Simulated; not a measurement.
# Electronic density of states of glassy 61SiO₂-13Al₂O₃-13Li₂O-13Na₂O (mol %)

Glassy 61SiO₂-13Al₂O₃-13Li₂O-13Na₂O (mol %). The cell has 101 atoms. It was melted and quenched with a classical force field, then relaxed with the functional used here. A PBE calculation by the program (a plane-wave cutoff of 420 eV and the Γ point alone). The curves show what each element contributes.

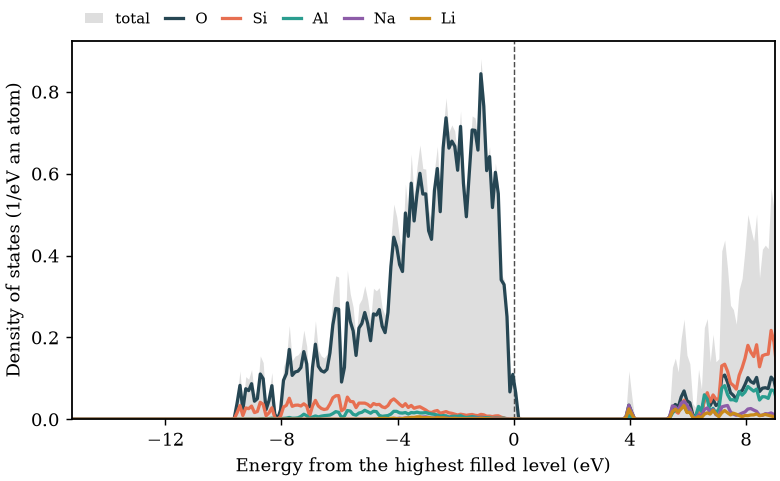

Filled and empty levels are 4.0 eV apart. Only the Γ point was run; other k-points may narrow this a little. The uppermost 1.5 eV of filled states are almost all O p. The coloured curves come from projections on atomic orbitals, which miss part of the empty states. The lone peak at 4.0 eV is a single level: the Γ point catches only the bottom of that band, and more k-points would fill the empty stretch above it. PBE as a rule gives too small a gap. This cell is one sample of the disorder; single levels at the edges of the gap, and with them its width, differ from sample to sample.

Run time: 21 s on 4 threads of Arm Neoverse V1, shared host (SCF and DOS, PBE, Na8Li8Al8Si19O58, 101 atoms, k-mesh 1×1×1, cutoff 420 eV).
